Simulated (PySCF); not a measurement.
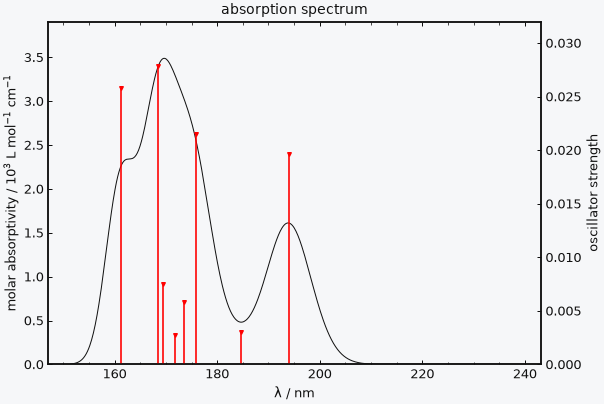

Vertical TDDFT excitations, PBE0/def2-SVPD in PySCF, at a GFN2-xTB geometry (no frequency check), gas phase. The lowest 8 singlet states are shown; each is broadened by a Gaussian of 1/e half-width 0.20 eV. Sticks give oscillator strengths (right axis).

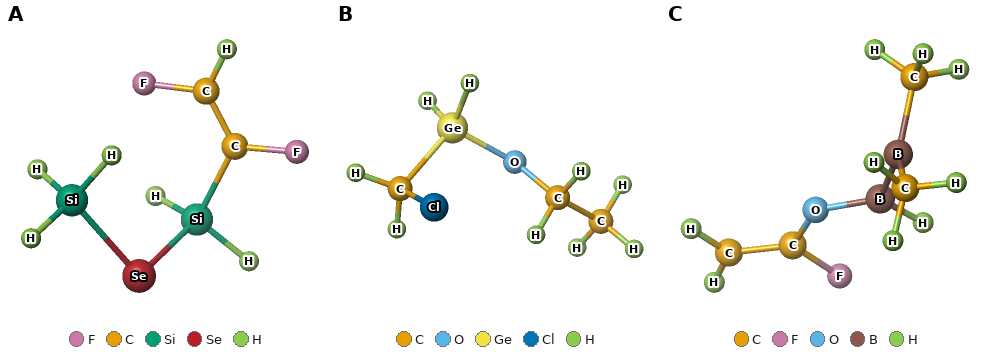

> Whose absorption spectrum is this? Choose among the lettered structures.

Structure B, C₃H₉ClGeO, SMILES CC[O][GeH2][CH2]Cl, singlet. Its lowest singlet lies at 6.39 eV (f = 0.020) and the brightest of those computed is S7 at 7.36 eV (168 nm), f = 0.028, mainly HOMO → LUMO+3 (78 %) (S6 lies within 0.06 eV, too close to order).

Caveats: states above the negative HOMO energy depend on the basis; the tight-binding geometry is rougher than a DFT one and adds to the error; one conformer of a flexible molecule; core orbitals are frozen in the response.

Cost: 3 timed runs behind this (TDDFT PBE0/def2-SVPD; inputs of 13 to 17 atoms) needed 86 to 94 s of wall time each, on one thread of Intel Xeon at 2.5 GHz or Intel Xeon at 2.7 GHz. The hosts were shared, so the times are rough.
